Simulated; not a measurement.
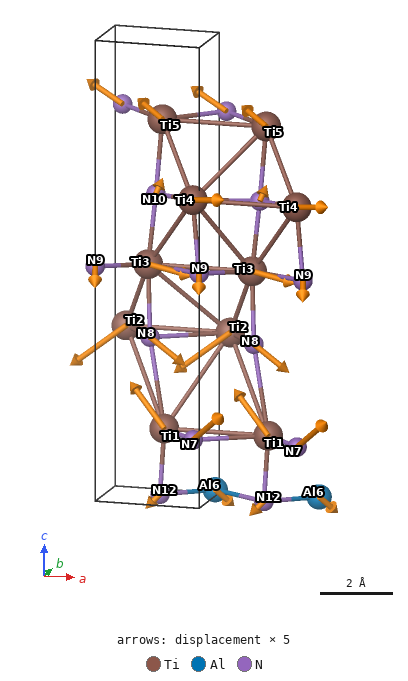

This is a relaxation of solid Ti$_{5}$AlN$_{6}$ (a generated structure, set up in P1) (coarse preliminary run). The starting structure is drawn; orange arrows show the displacements (the part carried along by the change of the cell is left out), magnified 5 times.

A ball-and-stick model of the cell of the calculation, repeated 2 × 1 × 1 with one cell outlined, seen slightly off an axis.

These are results of DFT PBE, scalar-relativistic, plane waves, PAW, not measurements.

Input file:
```yaml
crystal:
  lattice:
    - [2.9822946786, -0.0655918064, -0.0515359334]
    - [-0.0655918064, 2.9775723589, 0.0012419359]
    - [-0.2201875909, 0.0053061787, 13.0025493794]
  atoms:
    - { symbol: Ti, position: [0.5775582066, 0.4519429549, 0.1517422548] }
    - { symbol: Ti, position: [0.1115166494, -0.0196176758, 0.3509362553] }
    - { symbol: Ti, position: [0.4070407503, 0.5339112483, 0.5032655169] }
    - { symbol: Ti, position: [-0.072081768, 0.0558616245, 0.6661884913] }
    - { symbol: Ti, position: [0.5595316747, 0.4480115459, 0.8229571615] }
    - { symbol: Al, position: [-0.0293237296, -0.0373440493, 0.0080944921] }
    - { symbol: "N", position: [-0.0751563113, 0.0919443181, 0.144473163] }
    - { symbol: "N", position: [0.4328674276, 0.4904589704, 0.3467005028] }
    - { symbol: "N", position: [-0.0091075883, 0.0421980111, 0.5082410875] }
    - { symbol: "N", position: [0.4903723479, 0.4848580397, 0.6588651336] }
    - { symbol: "N", position: [0.0796978662, -0.0458443852, 0.8318524716] }
    - { symbol: "N", position: [0.5270844744, 0.5036193973, 0.0066834694] }
basis:
  ecutwfc: 420
kpoints:
  mp_grid: { grid: [8, 8, 2] }
hamiltonian:
  xc: pbe
scf:
  occupations: { method: gaussian, width: 0.2 }
  lower_state_search: "off"
output:
  forces: true
  stress: true
  eigenvalues: true
relax:
  adjacent_minimum: "off"
  f_tol: 0.025
  max_steps: 60
  cell: { stress_tol: 0.25 }
```

Run as
```bash
dft run input.yaml --threads 4 --pin off --max-ram 8192MiB --backend cpu --events-out ev --progress --plain --runs-dir out
```

What did the optimiser do to the structure, and how much energy did it gain?

Answer. Over 5 accepted moves (6 points after the start) the energy falls by 616 meV per atom. Largest force component: 10 eV/Å at the start, 0.012 eV/Å at the end. The pressure goes from 29.57 to 0.01 GPa. At 1 point the geometry stayed and the basis and grid were re-selected for the new cell (energy shift of 0.3 meV per atom at most each time). The atom that moves furthest relative to the cell is Ti2 (0.42 Å roughly along [−3 1 −1]). Largest moves by element: Ti 0.42 Å, N 0.40 Å, Al 0.18 Å. The drawn cell changes as follows: a 2.983 → 2.978 Å (−0.2 %), b unchanged at 2.978 Å, c 13.004 → 12.760 Å (−1.9 %), β 92.0° → 90.0°, γ 92.5° → 90.0°; the volume changes by −1.9 %. Some distances before and after: Ti1–N7 2.784 → 2.111 Å, Ti1–N7 (another image) 1.529 → 2.111 Å, Ti2–N7 2.746 → 2.189 Å, Ti1–N8 2.590 → 2.096 Å. New near contacts form, among them: Ti1–N7 (2.78 → 2.11 Å), Ti2–N7 (2.75 → 2.19 Å), Ti2–N8 (2.58 → 2.11 Å). Bond angles that change, for instance: Ti1–N7–Ti1 145.7° → 172.7°, Ti2–N8–Ti2 114.3° → 90.0°, Ti4–N11–Al6 158.0° → 180.0°. The space group (tolerance 0.01 Å) goes from P1 (No. 1) to P4/mmm (No. 123). Cost: 94 s on 4 threads of Intel(R) Xeon(R) Platinum 8259CL CPU @ 2.50GHz (Skylake/Cascade Lake), with other jobs on the host, peak memory 0.75 GiB.
